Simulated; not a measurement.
LuGaP2: Wannier-function calculation

- system: LuGaP2 (4 atoms in the cell)
- method: DFT, PBE, plane waves, PAW, no spin polarisation

The structure was built on a prototype by a generator; it need not be a known phase. The geometry comes from this level: r2SCAN.

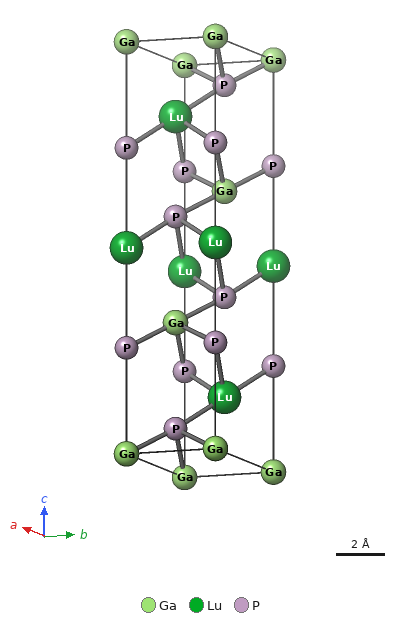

The structure (ball-and-stick view of the cell 3 times as large as that of the calculation, set on its symmetry axes, seen at an oblique angle). An atom can appear more than once, as a periodic image. Near neighbours in the periodic cell (some may lie outside the picture): Ga has 6 P at 2.60 Å; Lu has 6 P at 2.75 Å; P has 3 Ga at 2.60 Å and 3 Lu at 2.75 Å.

Summary

| quantity | value |
| --- | --- |
| outcome | converged |
| space group (tolerance 0.01 Å) | R-3m (166) |
| electrons treated | 48 |
| free energy | −20029.2065 eV |
| total spread of the Wannier functions | 24.099 Å² |
| Fermi energy | 11.329 eV |
| band gap | none (metallic) |
| hardware | 4 threads of Arm Neoverse V1, 24 GiB of memory available, shared host |
| wall time | 4.9 s (CPU time 18 s) |
| peak memory | 0.43 GiB |

Notes

Settings chosen away from the usual ones: mesh. The program warns: the eigensolver left some states unconverged.

Input
```yaml
crystal:
  lattice:
    - [1.8955336922, 1.0943868875, 6.1356261621]
    - [-1.8955336922, 1.0943868875, 6.1356261621]
    - [0.0, -2.1887737749, 6.1356261621]
  atoms:
    - { symbol: Ga, position: [1.0, 0.0, 0.0] }
    - { symbol: Lu, position: [0.5, 0.5, 0.5] }
    - { symbol: P, position: [0.2573738767, 0.2573738767, 0.2573738767] }
    - { symbol: P, position: [0.7426261233, 0.7426261233, 0.7426261233] }
kpoints:
  mp_grid: { grid: [6, 6, 6] }
  band_path:
    path:
      - [[0.0, 0.0, 0.0], [0.5, 0.5, 0.5], [0.8121237214473, 0.1878762785527, 0.5]]
      - [[0.5, -0.1878762785527, 0.1878762785527], [0.5, 1.183464945663e-17, -5.884434346478e-17], [0.0, 0.0, 0.0], [0.3439381392763, -0.3439381392763, 1.557428349589e-18]]
      - [[0.6560618607237, 2.366929891326e-17, 0.3439381392763], [0.5, 2.366929891326e-17, 0.5], [0.0, 0.0, 0.0]]
    npoints: 10
hamiltonian:
  xc: pbe
scf:
  occupations: { method: fermi_dirac, width: 0.02 }
  n_extra_bands: 6
output:
  forces: false
  stress: false
  eigenvalues: true
  wannier:
    kmesh: [5, 5, 5]
    projections: [{ species: P, l: s, shell: 3 }, { species: P, l: p, shell: 3 }]
    minimise: true
    write_hr: true
    conv_tol: 1.0e-08
    max_iter: 1000
  write_density: true
  write_potential: true
  elf: true
  volumetric_format: npy
```

File wannier.win
```
! dft wannier90 interface
! projections by site (counted from 0) and shell: 2 3S, 3 3S, 2 3P, 3 3P
! states of the run's bands (counted from 1): 10-11, combinations of 12-24
! their least projectability: 0.6616
num_bands = 8
num_wann  = 8
num_iter  = 2000
conv_tol = 1e-8
conv_window = 5
guiding_centres = true
ws_search_size = 3 2 2
write_hr = true

begin unit_cell_cart
Ang
       1.8955336922147152       1.0943868874748373        6.135626162097028
      -1.8955336922147152       1.0943868874748373        6.135626162097028
                      0.0       -2.188773774899675        6.135626162105946
end unit_cell_cart

begin atoms_frac
Ga                       1.0                      0.0                      0.0
Lu                       0.5                      0.5                      0.5
P               0.2573738767             0.2573738767             0.2573738767
P               0.7426261233             0.7426261233             0.7426261233
end atoms_frac

mp_grid = 5 5 5
```

Launched with:
```bash
dft run input.yaml --threads 4 --pin off --max-ram 3686MiB --backend cpu --events-out ev --progress --plain --runs-dir out
```

Log
```
basis.fft_grid_basis auto: the FFT boxes are laid along the combinations [[1, -1, 0], [0, 1, 0], [0, -1, 1]] of the cell's own vectors, 3.791, 6.514 and 3.791 Å long. The dense box has 27×45×27 points. Along the cell's own vectors, as sized, it would have 45×45×45, 2.78 times as many. Of the 12 symmetry operations that the crystal satisfies within crystal.symmetry.tolerance (time reversal apart; of a slab, those that keep its plane) the dense box along the cell's own vectors carries 12, and the one as laid loses 8 of those. basis.fft_grid_basis: typed keeps the cell's own vectors: state it where this run's energies or levels are differenced outside the engine with another run's, or held beside a run that keeps those vectors. Those combinations have planes normal to reciprocal vector 3, as the cell's own vectors have. Each planar average written beside output.write_density, output.write_potential has a row for each plane of the box: 27. The volumetric files lie along those combinations, not along the cell's own vectors: a cube or XSF file states them, and fields.json those of NumPy files.
Lu: projections on atomic orbitals take those of the free atom [Kr 4d10] 4f14 5s2 5p6 5d1 6s2, of charge +0.00 (hamiltonian.pseudopotentials.projection_atoms); the dataset's partial waves leave at most 5.1e-5 of an orbital's norm unspanned inside its sphere
scf.n_extra_bands = 6 over 24 filled bands (N_el = 48.0): the run solves 30 bands
Engine: dft, aarch64-unknown-linux-gnu
Pseudopotentials: kind: paw
Pseudopotential: Ga, paw, valence charge 13, recommended cutoff 420 eV (normal), Ga.paw
Pseudopotential: Lu, paw, valence charge 25, recommended cutoff 420 eV (normal), Lu.paw
Pseudopotential: P, paw, valence charge 5, recommended cutoff 420 eV (normal), P.paw
Functional definition: PBE
  parameter kappa = 0.804
  parameter beta = 0.06672455060314922
  exchange = pbe_x(kappa = kappa, mu = beta*pi^2/3)
  correlation = pbe_c(beta = beta)
Crystal: 4 atoms, lattice volume = 76.368 Å³
Basis set: ecut = 420 eV, 1491 PW (Γ), FFT grids on a1−a2, a2, −a2+a3
Bands: 30, of which v1, the nominal top of the filled ones, is band 24 counted from 1 (23 counted from 0)
Symmetry: 12 space group operations
Space group: R-3m (ITA 166), of the structure as read, at distance tolerance 4.2e-5 Å
k-points: 32 of 216
Non-local potential: Ga, projectors of the file, l = 0: 2, l = 1: 2, l = 2: 3, l = 3: 1
Non-local potential: Lu, projectors of the file, l = 0: 3, l = 1: 2, l = 2: 2, l = 3: 3
Non-local potential: P, projectors of the file, l = 0: 2, l = 1: 2, l = 2: 2
PAW form: soft (Blöchl's): semilocal exchange-correlation on the pseudo side does not see the compensation charge
PAW one-centre angular grid: Ga, 590 points (default); XC on 64 Gauss nodes
PAW one-centre angular grid: Lu, 590 points (default); XC on 64 Gauss nodes
PAW one-centre angular grid: P, 110 points (default); XC on 64 Gauss nodes
Initial density: superposition of atomic densities (neutral atoms: chi_scale 0, normalization atom), corrected by the library's trained network
Initial wavefunctions: pseudopotential atomic-orbital guess
Functional: x = pbe(κ = 0.804, μ = 0.2195149727645171), c = pbe(β = 0.06672455060314922)
SCF iter   1: F=—  HF=-20029.210107 eV  |F-HF|=—  |Δ(HF+E_count)|=         —  Δρ=2.46e-3  dr2=7.93e-3  ethr=1.77e-3  ⟨swp⟩=6.8  Hψ=4836  notcnv=0
preconditioner: auto → Kerker (q_TF=auto, 2.525 Å⁻¹)  [metal: Δε(μ)=0.029 eV  Ē_g=13.036 eV  σ=0.020 eV  W_gap=0.34  n_scr=22 (ndim 8)  ℏωp=28.8 eV  f_vac=0.000  D(μ)=1.75/eV (n_scr^D=14)]
SCF iter   2: F=—  HF=-20029.206864 eV  |F-HF|=—  |Δ(HF+E_count)|=   3.24e-3  Δρ=1.41e-3  dr2=3.07e-3  ethr=1.65e-5  ⟨swp⟩=3.0  Hψ=2267  notcnv=0  defer=39
SCF iter   3: F=—  HF=-20029.206526 eV  |F-HF|=—  |Δ(HF+E_count)|=   3.38e-4  Δρ=3.45e-4  dr2=1.33e-4  ethr=6.39e-6  ⟨swp⟩=2.0  Hψ=1444  notcnv=0  defer=39
SCF iter   4: F=—  HF=-20029.206536 eV  |F-HF|=—  |Δ(HF+E_count)|=   1.03e-5  Δρ=2.38e-4  dr2=6.43e-5  ethr=2.78e-7  ⟨swp⟩=3.1  Hψ=1885  notcnv=0  defer=39
SCF iter   5: F=—  HF=-20029.206502 eV  |F-HF|=—  |Δ(HF+E_count)|=   3.41e-5  Δρ=1.11e-4  dr2=2.03e-5  ethr=1.34e-7  ⟨swp⟩=3.1  Hψ=1943  notcnv=0  defer=39
SCF iter   6: F=—  HF=-20029.206501 eV  |F-HF|=—  |Δ(HF+E_count)|=   7.16e-7  Δρ=4.57e-5  dr2=2.80e-6  ethr=4.23e-8  ⟨swp⟩=2.0  Hψ=1588  notcnv=0  defer=39
SCF iter   7: F=—  HF=-20029.206501 eV  |F-HF|=—  |Δ(HF+E_count)|=   4.75e-7  Δρ=2.54e-5  dr2=6.16e-7  ethr=5.83e-9  ⟨swp⟩=2.0  Hψ=1596  notcnv=0  defer=39
SCF iter   8: F=-20029.206501 eV  HF=-20029.206501 eV  |F-HF|=4.57e-8  |Δ(HF+E_count)|=   1.94e-7  Δρ=8.81e-6  dr2=7.63e-8  ethr=2.08e-10  ⟨swp⟩=8.3  Hψ=4790  notcnv=0
SCF 1 converged in 8 iterations: F = -20029.206501 eV  dr2 = 7.63e-8
  greatest PAW one-centre occupation: 0.998 electrons in one spin orbital (limit 2), on the Lu atom at site 1 (counted from 0), in its partial waves of l = 0
NSCF: frozen V_eff on 73 k-points
NSCF: frozen V_eff on 22 k-points
WARN: eigensolver did not converge in 4 slots of this pass, the one above among them; of largest residual over every band (k=10): 1 band(s) unlocked (lowest unlocked band 29, counted from 0; max residual 3.78e-5 eV among the unlocked bands, 3.78e-5 eV over every band); of lowest unlocked band (k=6): band 29
the Wannier pass solved 22 of the 125 points of its mesh, and has the states at the others by symmetry: states obtained by the crystal's operations at points that were solved too leave a residual of 3.74e-13 eV (read by the count's bands and the next), within 8.33e-6 eV
SCF converged after 8 iterations
Free energy (F): -20029.206501 eV
Harris-Foulkes:  -20029.206501 eV  (|F-HF|=4.57e-8)
Internal energy: -20029.204389 eV  (E = F + TS)
E sigma→0 (E₀):  -20029.205445 eV
Entropy (-TS):   -0.002112 eV (-0.528 meV/atom)
Fermi energy:    11.329391 eV
--- Per-component energies (eV) ---
  E_band       = -22.224630
  E_kinetic    = 676.565523
  E_local      = -9397.551655  (includes V_loc(G=0)·N_el)
  E_nonlocal   = 1071.122931
  E_hartree    = 4072.933130
  E_xc         = -411.099205
  E_vxc        = -439.117367  (∫ρ·V_xc dr)
  E_paw        = -10504.871204  (= ΣΔE_a)
  E_vpaw       = -79.115378  (= ΣTr[D̂ρ^β])
  E_aug_tail   = -0.000077  (compensation charges beyond the density's cutoff)
  E_ewald      = -5536.303832
  E_smearing   = -0.002112  (= −TS)
  E_closure    = -0.000000  (closes the sum)
  Σ components = -20029.206501   (vs F -20029.206501, Δ=0.00e0)
--- Band table (eV; the first three rows and the last of 32) ---
  k-point 0: bands = ["-44.7100", "-15.4884", "-15.3381", "-15.3381", "-3.6738", "-3.6738", "-3.6456", "-3.6192", "-3.6192", "-1.0807", "1.5876", "5.0563", "6.4881", "6.4881", "6.4901", "6.5101", "6.5302", "6.5302", "6.5691", "9.8358", "9.8358", "11.1882", "11.1882", "11.6942", "12.5587", "13.7710", "13.7710", "14.1799", "14.3074", "15.5336"]
  k-point 1: bands = ["-44.7086", "-15.4797", "-15.3833", "-15.3485", "-3.6917", "-3.6683", "-3.6381", "-3.6231", "-3.6157", "-0.7220", "1.6870", "5.4269", "6.4851", "6.4957", "6.5049", "6.5142", "6.5291", "6.5360", "6.5554", "8.5073", "9.5198", "9.5759", "10.9320", "11.0963", "12.5770", "13.5011", "14.5718", "14.6471", "14.8014", "15.0672"]
  k-point 2: bands = ["-44.7059", "-15.4730", "-15.4610", "-15.3691", "-3.7289", "-3.6622", "-3.6372", "-3.6162", "-3.6037", "0.2404", "1.9089", "5.5038", "6.4804", "6.5081", "6.5163", "6.5277", "6.5281", "6.5358", "6.5640", "7.2983", "7.7791", "8.8442", "9.7953", "10.9095", "12.3488", "13.0299", "14.5351", "15.5283", "15.6388", "15.8479"]
  k-point 31: bands = ["-44.7100", "-15.4893", "-15.3382", "-15.3382", "-3.6737", "-3.6737", "-3.6453", "-3.6190", "-3.6190", "-0.5666", "0.4690", "6.3007", "6.4883", "6.4883", "6.5079", "6.5305", "6.5305", "6.5691", "7.6742", "8.1744", "9.8111", "9.8111", "11.3766", "11.3766", "13.4004", "13.4004", "13.4217", "14.2010", "14.6147", "14.6147"]
Wannier search: line search 1 of at most 1000: gauge-dependent spread (as the search counts it) 6.1652320 Å², largest recent change 8.1e-1 Å² and fall left 7.1e-3 Å² against conv_tol 1.0e-8 Å², 0 stops escaped
```

File rho_z.tsv
```
# z_ang	rho[e/angstrom^3]
# format = dft-planar-average/11
# lattice	1.895533692	1.094386887	6.135626162
# lattice	-1.895533692	1.094386887	6.135626162
# lattice	0.000000000	-2.188773775	6.135626162
# sites	4
# site	31	1.895533692	1.094386887	6.135626162
# site	71	0.000000000	0.000000000	9.203439243
# site	15	0.000000000	0.000000000	4.737449674
# site	15	0.000000000	0.000000000	13.669428812
0.000000	9.133229e-1
0.241272	8.216457e-1
0.482544	6.206429e-1
0.723816	4.384301e-1
0.965088	3.305506e-1
1.206359	2.832299e-1
1.447631	2.735249e-1
1.688903	2.961522e-1
1.930175	3.612237e-1
2.171447	4.846973e-1
2.412719	6.774507e-1
2.653991	9.265468e-1
2.895263	1.176498e0
3.136535	1.337953e0
3.377806	1.337953e0
3.619078	1.176498e0
3.860350	9.265468e-1
4.101622	6.774507e-1
4.342894	4.846973e-1
4.584166	3.612237e-1
4.825438	2.961522e-1
5.066710	2.735249e-1
5.307982	2.832299e-1
5.549253	3.305506e-1
5.790525	4.384301e-1
6.031797	6.206429e-1
6.273069	8.216457e-1
```

File wannier.spreads.toml
```
omega_i_ang2 = 21.40074549957029
omega_d_ang2 = 0.06960032174018879
omega_od_ang2 = 2.6282254663279505
omega_total_ang2 = 24.098571287638432
least_projectability = 0.6615759740744306
b_vectors_match_mmn = true
n_iter = 27
converged = true
rejected_fitted_steps = 0

[[wannier]]
r = [0.6295591367374225, -0.36347613618713326, 13.410907691281013]
spread = 2.970051261421702

[[wannier]]
r = [0.00000000043358395418460677, 0.726952271733587, 13.41090768448092]
spread = 2.9700512621565736

[[wannier]]
r = [-0.0000000011241753598284723, -0.7269522718911586, 4.995970801077178]
spread = 2.970051262736483

[[wannier]]
r = [-0.6295591341620831, 0.3634761378903495, 4.995970799318592]
spread = 2.970051262903951

[[wannier]]
r = [0.6295591357672455, 0.3634761354788597, 4.995970798147877]
spread = 2.9700512637935645

[[wannier]]
r = [-0.6295591332442652, -0.36347613768055453, 13.410907684675115]
spread = 2.970051264729335

[[wannier]]
r = [-0.000000003985171391686408, 0.000000002337630482369622, 14.359230989888133]
spread = 3.1391318545047113

[[wannier]]
r = [-0.0000000004981359629070577, -0.0000000014747045402982406, 4.047647496484764]
spread = 3.139131855393668

[[curvature_check]]
after_line_search = 15
omega_tilde_before_ang2 = 3.6320231309958912
krylov_steps = 36
lowest_ritz_value_ang2 = -1.8791434035835601
residual_ang2 = 6.1852597623165775e-18
settled = true
first_negative_step = 3
curvature_along_ang2 = -1.8674813074682688
angle_rad = 0.8464038684867928
omega_tilde_after_ang2 = 2.9530855908854536
outcome = "escaped"

[[curvature_check]]
after_line_search = 27
omega_tilde_before_ang2 = 2.697825788068139
krylov_steps = 29
lowest_ritz_value_ang2 = 1.3663434135991135
residual_ang2 = 1.6821324052997958e-8
settled = true
outcome = "no-negative-curvature"
```

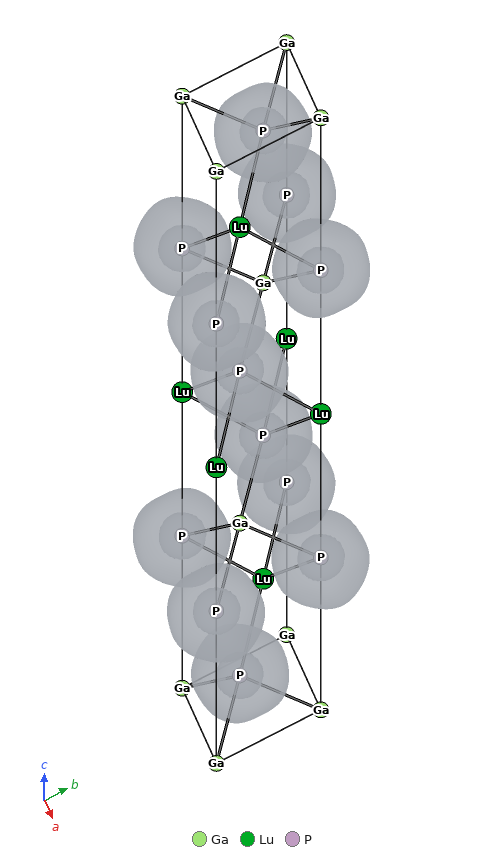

Isosurface of the ELF at 0.65 (grey), seen at an oblique angle. Core shells and regions of very low density are left out. Sticks mark near contacts. The outline is the cell set on symmetry axes. Along the contacts the grid gives the following. Ga–P (2.60 Å): the ELF is about 0.65 at the midpoint. Lu–P (2.75 Å): the ELF is about 0.35 at the midpoint. Core electrons are frozen (PAW), so the fields are smoothed inside the atomic spheres.

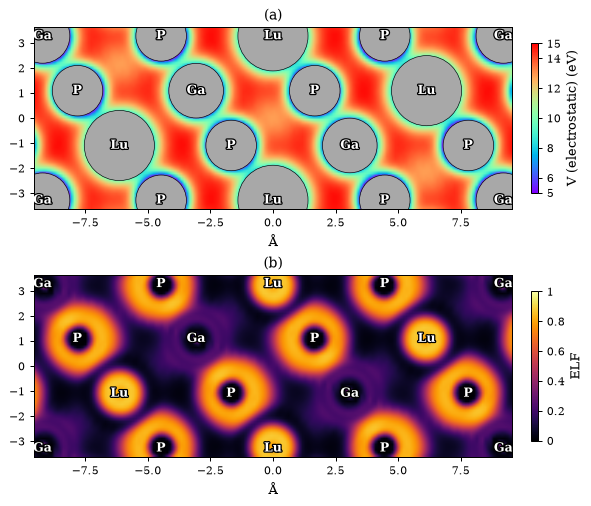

(a) electrostatic potential energy of an electron; (b) electron localisation function on the (110) plane of the conventional cell. Grey discs, where drawn, cover atomic cores. Atoms in the plane: Ga, Lu and P. Ga–P (2.60 Å): the ELF is about 0.65 at the midpoint. Lu–P (2.75 Å): the ELF is about 0.35 at the midpoint. The strong features right at Lu lie inside the PAW spheres (semicore, d or f shells) and say nothing about bonding. Outside the cores the potential energy rises away from the atoms and is highest about 2.0 Å from the nearest atoms; outside the discs it spans about 9 eV, and its zero is arbitrary.
